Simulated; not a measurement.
# Dielectric response of BaTe (001) films, part 3 of 5

Wanted: ε of rocksalt BaTe (001) by finite fields on slabs, and the band edges against the vacuum where run.

Plane-wave DFT, PBEsol, built-in PAW.

So far, gap on the k-mesh (eV): 1.57 in steps 2, 4, 5, 7 and 8.

## Step 10: Relaxation, 10 atoms, units 5

This step: plane-wave DFT, PBEsol, built-in PAW.

System of this step: BaTe (001), 5 units. The cell holds 10 atoms: 5 Ba and 5 Te. Its edges and angles: a = 4.950 Å, b = 4.950 Å, c = 32.000 Å, α = 90.0°, β = 90.0°, γ = 90.0°. It derives from BaTe (rocksalt BaTe). Vacuum lies along c.

The next thickness, treated alike, so that differences show the interior and the faces cancel.

input.yaml reads:

```yaml
crystal:
  lattice:
    - [4.94974747, 0.0, 0.0]
    - [0.0, 4.94974747, 0.0]
    - [0.0, 0.0, 32.0]
  atoms:
    - { symbol: Ba, position: [0.5, 0.5, 0.28125] }
    - { symbol: Te, position: [0.0, 0.0, 0.28125] }
    - { symbol: Ba, position: [0.0, 0.0, 0.390625] }
    - { symbol: Te, position: [0.5, 0.5, 0.390625] }
    - { symbol: Ba, position: [0.5, 0.5, 0.5] }
    - { symbol: Te, position: [0.0, 0.0, 0.5] }
    - { symbol: Ba, position: [0.0, 0.0, 0.609375] }
    - { symbol: Te, position: [0.5, 0.5, 0.609375] }
    - { symbol: Ba, position: [0.5, 0.5, 0.71875] }
    - { symbol: Te, position: [0.0, 0.0, 0.71875] }
kpoints:
  mp_grid: { grid: [6, 6, 1] }
hamiltonian:
  xc: pbesol
scf:
  occupations: { method: fixed }
  convergence: { dr2_threshold: 1.0e-09 }
efield:
  axis: 3
  dipole_correction: true
  ramp_position: 0.97
  ramp_width: 0.06
relax:
  f_tol: 0.003
  max_steps: 100
output:
  write_potential: true
  write_density: true
  volumetric_format: npy
```

Started as:

```
$ dft run input.yaml --threads 4 --pin off --max-ram 12288MiB --backend cpu --events-out ev --progress --plain --runs-dir out
```

Numbers of over 12 decimals in the logs are rounded to 6 here.

The log of the run:

```text
[...]
Crystal: 10 atoms, lattice volume = 784.000 Å³
Basis set: ecut = 420 eV, 15359 PW (Γ), exchange–correlation on 72×72×432 points (8 copies of the dense FFT grid, shifted against one another)
Bands: 78, of which v1, the nominal top of the filled ones, is band 65 counted from 1 (64 counted from 0)
Symmetry: 8 space group operations
k-points: 10 of 36
[...]
- { symbol: Te, position: [0, 0.0, 0.283474] }
    - { symbol: Ba, position: [0, 0.0, 0.391347] }
    - { symbol: Te, position: [0.5, 0.5, 0.391896] }
    - { symbol: Ba, position: [0.5, 0.5, 0.500000] }
    - { symbol: Te, position: [0, 0.0, 0.500000] }
    - { symbol: Ba, position: [0, 0.0, 0.608653] }
    - { symbol: Te, position: [0.5, 0.5, 0.608104] }
    - { symbol: Ba, position: [0.5, 0.5, 0.713967] }
    - { symbol: Te, position: [0, 0.0, 0.716526] }
[key lines of the parts left out:]
SCF converged after 7 iterations
Free energy (F): -63837.640531 eV
Fermi energy:    1.484945 eV
Dipole field:    D = 0.000003 V/Å  (p = 0.000015 e·Å, saw-weighted, corrected)
Work function:   Φ+ = 4.3510 eV   Φ− = 4.3512 eV
```

Wall time 72 s (4 threads of Arm Neoverse V1, shared host); peak memory 1.7 GiB.

Step by step:

| step | energy less that of the first step (eV) | largest force component (eV/Å) |
| --- | --- | --- |
| 1 | 0.0000 | 0.2942 |
| 2 | -0.0331 | 0.1151 |
| 3 | -0.0396 | 0.0119 |
| 4 | -0.0397 | 0.0014 |

Forces are held to the 8 operations that the run works with; a distortion that breaks them can't arise in this run.

The atoms that moved most (Å):

| atom | dx | dy | dz | length |
| --- | --- | --- | --- | --- |
| Ba1 | 0.000 | 0.000 | 0.153 | 0.153 |
| Ba9 | 0.000 | 0.000 | -0.153 | 0.153 |
| Te10 | 0.000 | 0.000 | -0.071 | 0.071 |
| Te2 | 0.000 | 0.000 | 0.071 | 0.071 |
| Te8 | 0.000 | 0.000 | -0.041 | 0.041 |
| Te4 | 0.000 | 0.000 | 0.041 | 0.041 |
| Ba3 | 0.000 | 0.000 | 0.023 | 0.023 |
| Ba7 | 0.000 | 0.000 | -0.023 | 0.023 |

The relaxation took 4 steps and lowered the energy by 0.040 eV; the largest force on the free atoms ends at 0.0014 eV/Å.

The gap is 1.51 eV, with the valence edge 4.35 eV and the conduction edge 2.84 eV under the upper vacuum level.

## Step 11: Single point on the relaxed film, 10 atoms, units 5

The next thickness, treated alike, so that differences show the interior and the faces cancel.

input.yaml, the sections that differ from step 10:

```yaml
crystal:
  lattice:
    - [4.94974747, 0.0, 0.0]
    - [0.0, 4.94974747, 0.0]
    - [0.0, 0.0, 32.0]
  atoms:
    - { symbol: Ba, position: [0.5, 0.5, 0.2860326562] }
    - { symbol: Te, position: [0.0, 0.0, 0.2834742539] }
    - { symbol: Ba, position: [0.0, 0.0, 0.391347476] }
    - { symbol: Te, position: [0.5, 0.5, 0.3918960135] }
    - { symbol: Ba, position: [0.5, 0.5, 0.5000000155] }
    - { symbol: Te, position: [0.0, 0.0, 0.4999999867] }
    - { symbol: Ba, position: [0.0, 0.0, 0.6086525445] }
    - { symbol: Te, position: [0.5, 0.5, 0.6081039649] }
    - { symbol: Ba, position: [0.5, 0.5, 0.7139673556] }
    - { symbol: Te, position: [0.0, 0.0, 0.7165257333] }
output:
  eigenvalues: true
  write_potential: true
  write_density: true
  volumetric_format: npy
  elf: true
# kpoints, hamiltonian, scf, efield: as in step 10
# relax: removed
```

The log of the run:

```text
[...]
Crystal: 10 atoms, lattice volume = 784.000 Å³
Basis set: ecut = 420 eV, 15359 PW (Γ)
Bands: 78, of which v1, the nominal top of the filled ones, is band 65 counted from 1 (64 counted from 0)
Symmetry: 8 space group operations
k-points: 10 of 36
[...]
k-point 0: bands = [... 61 lower, 1.4511, 1.4511, 1.4849, 1.4849, 2.9956, 3.1943, 3.5367, 3.9586, ... 9 higher]
  k-point 1: bands = [... 61 lower, 1.0012, 1.1815, 1.1837, 1.1995, 3.5091, 3.6828, 3.9760, 4.2810, ... 9 higher]
  k-point 2: bands = [... 61 lower, 0.7627, 0.7693, 0.8587, 1.0034, 4.5235, 4.6147, 4.7190, 4.7314, ... 9 higher]
  k-point 9: bands = [... 61 lower, 1.0317, 1.0317, 1.0857, 1.3010, 3.1718, 3.1718, 3.8257, 3.8257, ... 9 higher]
[key lines of the parts left out:]
SCF converged after 10 iterations
Free energy (F): -63837.640598 eV
Fermi energy:    1.484924 eV
Dipole field:    D = 0.000013 V/Å  (p = 0.000056 e·Å, saw-weighted, corrected)
Work function:   Φ+ = 4.3509 eV   Φ− = 4.3513 eV
```

The job ended after 29 s (4 threads; peak memory 1.7 GiB; 1.9 min of CPU time).

The gap is 1.51 eV, with the valence edge 4.35 eV and the conduction edge 2.84 eV under the upper vacuum level.

## Step 12: Single point, 10 atoms, units 5, field 0.05 V/Å

input.yaml: that of step 11 with these lines changed.

```diff
@@ -22,3 +22,3 @@
   occupations: { method: fixed }
-  convergence: { dr2_threshold: 1.0e-09 }
+  convergence: { dr2_threshold: 1.0e-10 }
 efield:
@@ -28,4 +28,4 @@
   ramp_width: 0.06
+  amplitude: 0.05
 output:
-  eigenvalues: true
   write_potential: true
@@ -33,2 +33 @@
   volumetric_format: npy
-  elf: true
```

The log of the run:

```text
[...]
Crystal: 10 atoms, lattice volume = 784.000 Å³
Basis set: ecut = 420 eV, 15359 PW (Γ)
Bands: 78, of which v1, the nominal top of the filled ones, is band 65 counted from 1 (64 counted from 0)
Symmetry: 8 space group operations
k-points: 10 of 36
[...]
k-point 0: bands = [... 61 lower, 1.4180, 1.4180, 1.5200, 1.5200, 2.9911, 3.1958, 3.5369, 3.9577, ... 9 higher]
  k-point 1: bands = [... 61 lower, 1.0022, 1.1397, 1.1899, 1.2424, 3.5041, 3.6844, 3.9761, 4.2785, ... 9 higher]
  k-point 2: bands = [... 61 lower, 0.7132, 0.8188, 0.8489, 1.0163, 4.5114, 4.6101, 4.7186, 4.7432, ... 9 higher]
  k-point 9: bands = [... 61 lower, 1.0423, 1.0423, 1.0757, 1.3116, 3.1701, 3.1701, 3.8260, 3.8260, ... 9 higher]
[key lines of the parts left out:]
SCF converged after 13 iterations
Free energy (F): -63837.643131 eV
Fermi energy:    1.519999 eV
Dipole field:    D = 0.023386 V/Å  (p = 0.101325 e·Å, saw-weighted, corrected)
```

Wall time 31 s (4 threads); peak memory 1.7 GiB.

The dipole is 0.101 e·Å, and the gap on the mesh 1.471 eV.

## Step 13: Atoms held, 10 atoms, units 5, field -0.05 V/Å

input.yaml: that of step 12 with these lines changed.

```diff
@@ -28,3 +28,3 @@
   ramp_width: 0.06
-  amplitude: 0.05
+  amplitude: -0.05
 output:
```

The log of the run:

```text
[...]
Crystal: 10 atoms, lattice volume = 784.000 Å³
Basis set: ecut = 420 eV, 15359 PW (Γ)
Bands: 78, of which v1, the nominal top of the filled ones, is band 65 counted from 1 (64 counted from 0)
Symmetry: 8 space group operations
k-points: 10 of 36
[...]
k-point 0: bands = [... 61 lower, 1.4180, 1.4180, 1.5200, 1.5200, 2.9911, 3.1958, 3.5369, 3.9577, ... 9 higher]
  k-point 1: bands = [... 61 lower, 1.0022, 1.1397, 1.1899, 1.2424, 3.5041, 3.6844, 3.9761, 4.2785, ... 9 higher]
  k-point 2: bands = [... 61 lower, 0.7132, 0.8188, 0.8489, 1.0163, 4.5114, 4.6101, 4.7186, 4.7432, ... 9 higher]
  k-point 9: bands = [... 61 lower, 1.0423, 1.0423, 1.0757, 1.3116, 3.1701, 3.1701, 3.8260, 3.8260, ... 9 higher]
[key lines of the parts left out:]
SCF converged after 13 iterations
Free energy (F): -63837.643131 eV
Fermi energy:    1.520006 eV
Dipole field:    D = -0.023386 V/Å  (p = -0.101323 e·Å, saw-weighted, corrected)
```

Elapsed: 30 s, on 4 threads; peak memory 1.7 GiB; 2 min of CPU time.

The dipole is -0.101 e·Å, and the gap on the mesh 1.471 eV.

## Step 14: Response with the atoms held, 10 atoms, units 5

This step: plane-wave DFT, PBEsol, built-in PAW; response to a field along the normal, atoms held.

Local field over the applied field, running mean. From the potentials at -0.05 and 0.05 V/Å; running mean over 3.5 Å, taken twice. The local field over applied field by z:

| z (Å) | local field over applied field |
| --- | --- |
| 6 | 0.807 |
| 8 | 0.407 |
| 10 | 0.166 |
| 12 | 0.153 |
| 14 | 0.162 |
| 16 | 0.161 |
| 18 | 0.162 |
| 20 | 0.153 |
| 22 | 0.166 |
| 24 | 0.407 |
| 26 | 0.807 |

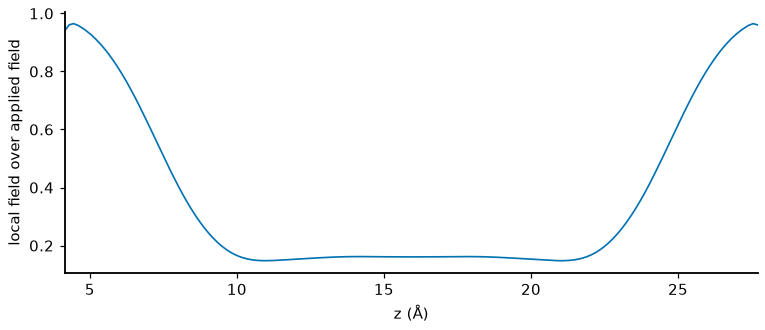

Local field over applied field, plotted against z.

The induced dipole is that of a conductor 14.97 Å thick.

## Step 15: Relaxing in the field, 10 atoms, units 5, field 0.05 V/Å

This step: plane-wave DFT, PBEsol, built-in PAW.

The same pair of relaxations in the field for this thickness.

input.yaml: that of step 13 with these lines changed.

```diff
@@ -28,3 +28,6 @@
   ramp_width: 0.06
-  amplitude: -0.05
+  amplitude: 0.05
+relax:
+  f_tol: 0.0006
+  max_steps: 70
 output:
```

The log of the run:

```text
[...]
Crystal: 10 atoms, lattice volume = 784.000 Å³
Basis set: ecut = 420 eV, 15359 PW (Γ), exchange–correlation on 72×72×432 points (8 copies of the dense FFT grid, shifted against one another)
Bands: 78, of which v1, the nominal top of the filled ones, is band 65 counted from 1 (64 counted from 0)
Symmetry: 8 space group operations
k-points: 10 of 36
[...]
- { symbol: Te, position: [0, 0.0, 0.283325] }
    - { symbol: Ba, position: [0, 0.0, 0.391378] }
    - { symbol: Te, position: [0.5, 0.5, 0.391875] }
    - { symbol: Ba, position: [0.5, 0.5, 0.500104] }
    - { symbol: Te, position: [0, 0.0, 0.499902] }
    - { symbol: Ba, position: [0, 0.0, 0.608698] }
    - { symbol: Te, position: [0.5, 0.5, 0.608094] }
    - { symbol: Ba, position: [0.5, 0.5, 0.714095] }
    - { symbol: Te, position: [0, 0.0, 0.716358] }
[key lines of the parts left out:]
SCF converged after 5 iterations
Free energy (F): -63837.643366 eV
Fermi energy:    1.495393 eV
Dipole field:    D = 0.026156 V/Å  (p = 0.113324 e·Å, saw-weighted, corrected)
```

Elapsed: 67 s, on 4 threads; peak memory 1.6 GiB; 4.4 min of CPU time.

Relaxation path:

| step | energy less that of the first step (eV) | largest force component (eV/Å) |
| --- | --- | --- |
| 1 | 0.0000 | 0.0222 |
| 2 | -0.0002 | 0.0126 |
| 3 | -0.0003 | 0.0008 |
| 4 | -0.0003 | 0.0001 |

The run keeps the 8 symmetry operations that it works with, so distortions that break them were not tested.

The relaxed structure:

```xyz
10
Lattice="4.9497 0.0000 0.0000 0.0000 4.9497 0.0000 0.0000 0.0000 32.0000" Properties=species:S:1:pos:R:3
Ba    2.4749    2.4749    9.1575
Te    0.0000    0.0000    9.0664
Ba    0.0000    0.0000   12.5241
Te    2.4749    2.4749   12.5400
Ba    2.4749    2.4749   16.0033
Te    0.0000    0.0000   15.9969
Ba    0.0000    0.0000   19.4783
Te    2.4749    2.4749   19.4590
Ba    2.4749    2.4749   22.8511
Te    0.0000    0.0000   22.9234
```

The relaxation took 4 steps and lowered the energy by 3.0e-4 eV; the largest force on the free atoms ends at 1.5e-4 eV/Å.

The dipole is 0.113 e·Å, and the gap on the mesh 1.499 eV.

## Step 16: Field on, atoms free, 10 atoms, units 5, field -0.05 V/Å

The opposite sign, again from the field-free geometry; the difference of the two cancels what relaxes without a field.

input.yaml: that of step 15 with these lines changed.

```diff
@@ -28,3 +28,3 @@
   ramp_width: 0.06
-  amplitude: 0.05
+  amplitude: -0.05
 relax:
```

The log of the run:

```text
[...]
Crystal: 10 atoms, lattice volume = 784.000 Å³
Basis set: ecut = 420 eV, 15359 PW (Γ), exchange–correlation on 72×72×432 points (8 copies of the dense FFT grid, shifted against one another)
Bands: 78, of which v1, the nominal top of the filled ones, is band 65 counted from 1 (64 counted from 0)
Symmetry: 8 space group operations
k-points: 10 of 36
[...]
- { symbol: Te, position: [0, 0.0, 0.283642] }
    - { symbol: Ba, position: [0, 0.0, 0.391302] }
    - { symbol: Te, position: [0.5, 0.5, 0.391906] }
    - { symbol: Ba, position: [0.5, 0.5, 0.499896] }
    - { symbol: Te, position: [0, 0.0, 0.500098] }
    - { symbol: Ba, position: [0, 0.0, 0.608622] }
    - { symbol: Te, position: [0.5, 0.5, 0.608125] }
    - { symbol: Ba, position: [0.5, 0.5, 0.713830] }
    - { symbol: Te, position: [0, 0.0, 0.716675] }
[key lines of the parts left out:]
SCF converged after 5 iterations
Free energy (F): -63837.643366 eV
Fermi energy:    1.495392 eV
Dipole field:    D = -0.026156 V/Å  (p = -0.113323 e·Å, saw-weighted, corrected)
```

It took 67 s on 4 threads; peak memory 1.6 GiB; 4.4 min of CPU time.

The steps of the relaxation:

| step | energy less that of the first step (eV) | largest force component (eV/Å) |
| --- | --- | --- |
| 1 | 0.0000 | 0.0222 |
| 2 | -0.0002 | 0.0126 |
| 3 | -0.0003 | 0.0008 |
| 4 | -0.0003 | 0.0001 |

The run keeps the 8 symmetry operations that it works with, so distortions that break them were not tested.

The relaxation took 4 steps and lowered the energy by 3.0e-4 eV; the largest force on the free atoms ends at 1.5e-4 eV/Å.

The dipole is -0.113 e·Å, and the gap on the mesh 1.499 eV.

## Step 17: Response with the atoms relaxed, 10 atoms, units 5

This step: plane-wave DFT, PBEsol, built-in PAW; response to a field along the normal, atoms relaxed.

Local field over the applied field, running mean. From the potentials at -0.05 and 0.05 V/Å; running mean over 3.5 Å, taken twice. Table of local field over applied field by z:

| z (Å) | local field over applied field |
| --- | --- |
| 5 | 0.923 |
| 6 | 0.791 |
| 7 | 0.550 |
| 8 | 0.305 |
| 9 | 0.0730 |
| 10 | 0.0360 |
| 11 | 0.0532 |
| 12 | 0.0876 |
| 13 | 0.116 |
| 14 | 0.0982 |
| 15 | 0.0738 |
| 16 | 0.0358 |
| 17 | 0.0738 |
| 18 | 0.0982 |
| 19 | 0.116 |
| 20 | 0.0876 |
| 21 | 0.0532 |
| 22 | 0.0360 |
| 23 | 0.0730 |
| 24 | 0.305 |
| 25 | 0.550 |
| 26 | 0.791 |
| 27 | 0.923 |

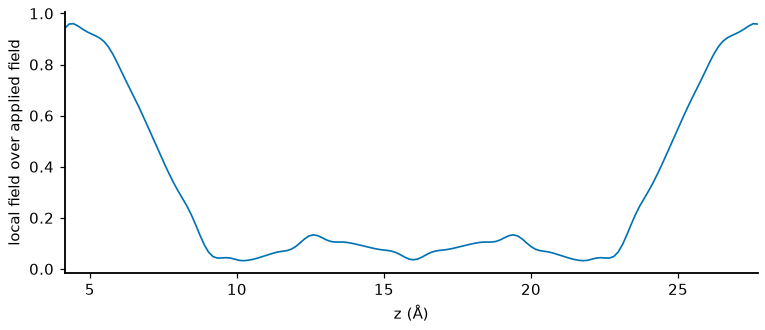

Local field over applied field, plotted against z.

The induced dipole is that of a conductor 16.74 Å thick.

## Step 18: Relaxation, 16 atoms, units 8

This step: plane-wave DFT, PBEsol, built-in PAW.

System of this step: BaTe (001), 8 units. The cell holds 16 atoms: 8 Ba and 8 Te. Its edges and angles: a = 4.950 Å, b = 4.950 Å, c = 42.500 Å, α = 90.0°, β = 90.0°, γ = 90.0°. It derives from BaTe (rocksalt BaTe). Vacuum lies along c.

The next thickness, treated alike, so that differences show the interior and the faces cancel.

input.yaml reads:

```yaml
crystal:
  lattice:
    - [4.94974747, 0.0, 0.0]
    - [0.0, 4.94974747, 0.0]
    - [0.0, 0.0, 42.5]
  atoms:
    - { symbol: Ba, position: [0.5, 0.5, 0.2117647059] }
    - { symbol: Te, position: [0.0, 0.0, 0.2117647059] }
    - { symbol: Ba, position: [0.0, 0.0, 0.2941176471] }
    - { symbol: Te, position: [0.5, 0.5, 0.2941176471] }
    - { symbol: Ba, position: [0.5, 0.5, 0.3764705882] }
    - { symbol: Te, position: [0.0, 0.0, 0.3764705882] }
    - { symbol: Ba, position: [0.0, 0.0, 0.4588235294] }
    - { symbol: Te, position: [0.5, 0.5, 0.4588235294] }
    - { symbol: Ba, position: [0.5, 0.5, 0.5411764706] }
    - { symbol: Te, position: [0.0, 0.0, 0.5411764706] }
    - { symbol: Ba, position: [0.0, 0.0, 0.6235294118] }
    - { symbol: Te, position: [0.5, 0.5, 0.6235294118] }
    - { symbol: Ba, position: [0.5, 0.5, 0.7058823529] }
    - { symbol: Te, position: [0.0, 0.0, 0.7058823529] }
    - { symbol: Ba, position: [0.0, 0.0, 0.7882352941] }
    - { symbol: Te, position: [0.5, 0.5, 0.7882352941] }
kpoints:
  mp_grid: { grid: [6, 6, 1] }
hamiltonian:
  xc: pbesol
scf:
  occupations: { method: fixed }
  convergence: { dr2_threshold: 1.0e-09 }
efield:
  axis: 3
  dipole_correction: true
  ramp_position: 0.97
  ramp_width: 0.06
relax:
  f_tol: 0.003
  max_steps: 100
output:
  write_potential: true
  write_density: true
  volumetric_format: npy
```

The log of the run:

```text
[...]
Crystal: 16 atoms, lattice volume = 1041.250 Å³
Basis set: ecut = 420 eV, 20355 PW (Γ), exchange–correlation on 72×72×576 points (8 copies of the dense FFT grid, shifted against one another)
Bands: 125, of which v1, the nominal top of the filled ones, is band 104 counted from 1 (103 counted from 0)
Symmetry: 8 space group operations
k-points: 10 of 36
[...]
- { symbol: Ba, position: [0.5, 0.5, 0.540775] }
    - { symbol: Te, position: [0, 0.0, 0.540724] }
    - { symbol: Ba, position: [0, 0.0, 0.622170] }
    - { symbol: Te, position: [0.5, 0.5, 0.622297] }
    - { symbol: Ba, position: [0.5, 0.5, 0.704082] }
    - { symbol: Te, position: [0, 0.0, 0.703625] }
    - { symbol: Ba, position: [0, 0.0, 0.783332] }
    - { symbol: Te, position: [0.5, 0.5, 0.785273] }
[key lines of the parts left out:]
SCF converged after 8 iterations
Free energy (F): -102140.759443 eV
Fermi energy:    2.667604 eV
Dipole field:    D = 0.000000 V/Å  (p = 0.000003 e·Å, saw-weighted, corrected)
Work function:   Φ+ = 4.3612 eV   Φ− = 4.3612 eV
```

Run time: 2.9 min. Hardware: 4 threads; peak memory 2.9 GiB.

The steps of the relaxation:

| step | energy less that of the first step (eV) | largest force component (eV/Å) |
| --- | --- | --- |
| 1 | 0.0000 | 0.2941 |
| 2 | -0.0387 | 0.0918 |
| 3 | -0.0460 | 0.0152 |
| 4 | -0.0462 | 0.0005 |

The run keeps the 8 symmetry operations that it works with, so distortions that break them were not tested.

The atoms that moved most (Å):

| atom | dx | dy | dz | length |
| --- | --- | --- | --- | --- |
| Ba15 | 0.000 | 0.000 | -0.208 | 0.208 |
| Ba1 | 0.000 | 0.000 | 0.208 | 0.208 |
| Te16 | 0.000 | 0.000 | -0.126 | 0.126 |
| Te2 | 0.000 | 0.000 | 0.126 | 0.126 |
| Te4 | 0.000 | 0.000 | 0.096 | 0.096 |
| Te14 | 0.000 | 0.000 | -0.096 | 0.096 |
| Ba13 | 0.000 | 0.000 | -0.077 | 0.077 |
| Ba3 | 0.000 | 0.000 | 0.077 | 0.077 |

Running mean over 3.5 Å of the planar mean; the ramp of the sawtooth is left out. The electron's electrostatic potential energy less the highest filled level by z:

| z (Å) | electron's electrostatic potential energy less the highest filled level (eV) |
| --- | --- |
| 5.0 | 4.35 |
| 7.5 | 1.49 |
| 10.0 | -1.03 |
| 12.5 | -0.962 |
| 15.0 | -1.01 |
| 17.5 | -1.05 |
| 20.0 | -0.970 |
| 22.5 | -0.970 |
| 25.0 | -1.05 |
| 27.5 | -1.01 |
| 30.0 | -0.962 |
| 32.5 | -1.03 |
| 35.0 | 1.49 |
| 37.5 | 4.35 |

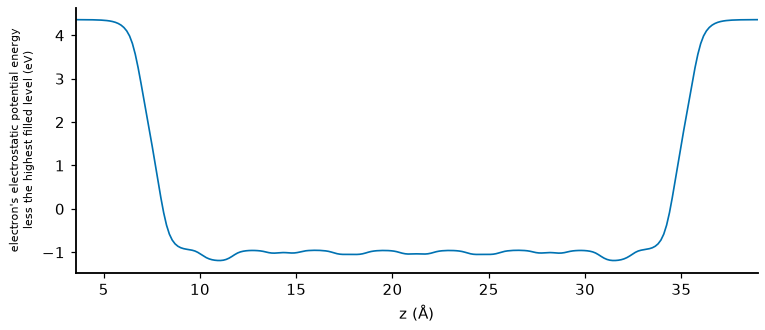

Electron's electrostatic potential energy less the highest filled level against z.

The relaxation took 4 steps and lowered the energy by 0.046 eV; the largest force on the free atoms ends at 5.2e-4 eV/Å.

The gap is 1.48 eV, with the valence edge 4.36 eV and the conduction edge 2.88 eV under the upper vacuum level.

[end of part 3 of 5]

[Logs are printed without paths, hosts, clocks, repeated set-up lines and the standing remarks that a program may print on its own settings, such as how far it seeks lower states.]

[Hosts, paths, dates, database ids (printed as entryN), source tags and the programs' standing remarks are cut or masked in the printed files.]

[Maps of the electrostatic potential energy from the program leave out the sawtooth potential of an applied field or a dipole correction, so their vacuum need not be flat; planar profiles and work functions include it.]
